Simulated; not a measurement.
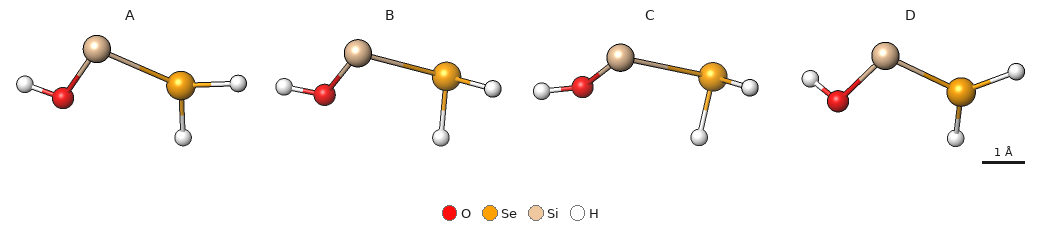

4 geometries from one relaxation of SiH3SeO (charge +1), in shuffled order. Style: ball-and-stick. Shown from a free direction.

It is one of the separated reactants of a reaction.

All numbers below come from RKS PBE-D4/def2-SVP. Set-up: force threshold 0.03 eV/Å; at most 250 steps.

Question: Put them in the order of the run, from the start to the converged end.

Answer: D, A, B, C. They are steps 0, 2, 4, 10, at +166.5 kJ/mol, +71.0 kJ/mol, +17.2 kJ/mol relative to the last. The largest move after the best rigid fit is that of the Se atom, 0.69 Å. By element the largest moves are Se 0.69 Å, O 0.42 Å, H 0.42 Å, Si 0.16 Å. Some distances before and after: Se–Si 2.175 → 2.692 Å, O–Si 1.774 → 1.641 Å, H–Se 1.510 → 1.490 Å, H–O 0.970 → 0.980 Å. Bond angles that change, for instance: H–Se–H 124.1° → 92.3°, Si–Se–H 118.7° → 92.3°, Si–Se–H 117.0° → 94.9°. Groups turn about O–Si by about 50°. The energy falls by 166.5 kJ/mol in 9 accepted moves (10 points after the start). Largest force component: 3.4 eV/Å at the start, 0.0097 eV/Å at the end. The line search rejected the trial step at point 6 of the run. The run took 13 s on 2 threads of Arm Neoverse V2, with other jobs on the host.
